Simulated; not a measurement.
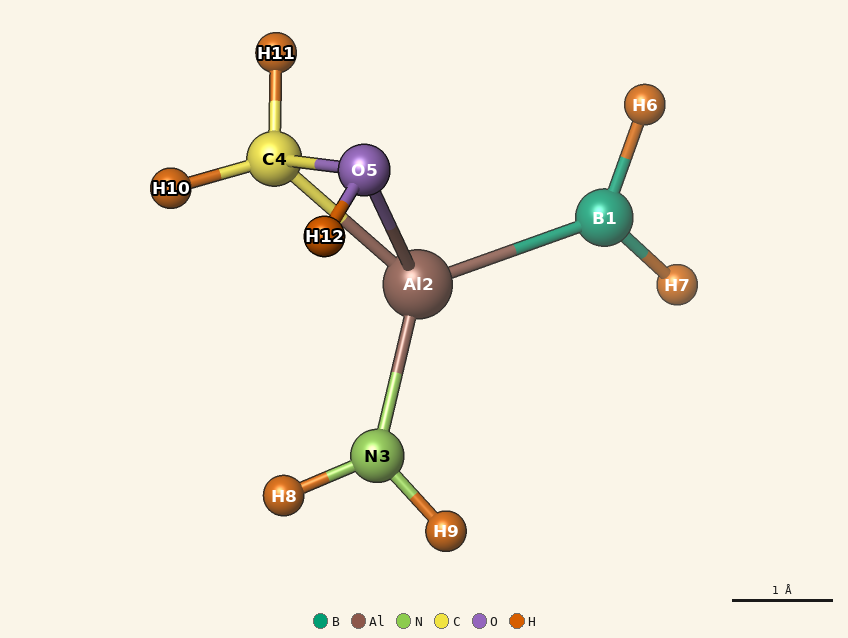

Orthographic view. Distant atoms are faded towards the background colour. Computed geometry: PBE-D4/def2-SVP optimisation. No frequency run is at hand to confirm it as a minimum.

Give the geometry as a Z-matrix, atoms in numerical order, with these reference atoms: 2 to 1; 3 to 2, 1; 4 to 2, 3, 1; 5 to 4, 2, 3; 6 to 1, 2, 3; 7 to 1, 6, 2; 8 to 3, 2, 4; 9 to 3, 8, 2; 10 to 4, 5, 2; 11 to 4, 10, 5; 12 to 5, 4, 11.

```
B  
Al   1   2.122
N    2   1.806   1   124.9
C    2   1.971   3   113.2   1  -175.8
O    4   1.514   2    73.3   3    90.6
H    1   1.222   2   121.6   3  -152.8
H    1   1.222   6   114.4   2   177.3
H    3   1.022   2   126.3   4    24.8
H    3   1.022   8   109.2   2  -172.0
H    4   1.108   5   110.6   2   121.5
H    4   1.105  10   109.7   5  -117.1
H    5   0.979   4   107.2  11   144.5
```

The calculation behind this (12 atoms in its input) took 19 s on 4 threads of Arm Neoverse V1. The command was `dft run in.yaml --threads 4 --pin off --events-out ev --progress --plain --max-ram 10444MiB`. The host was shared with other jobs. The program was a development build.
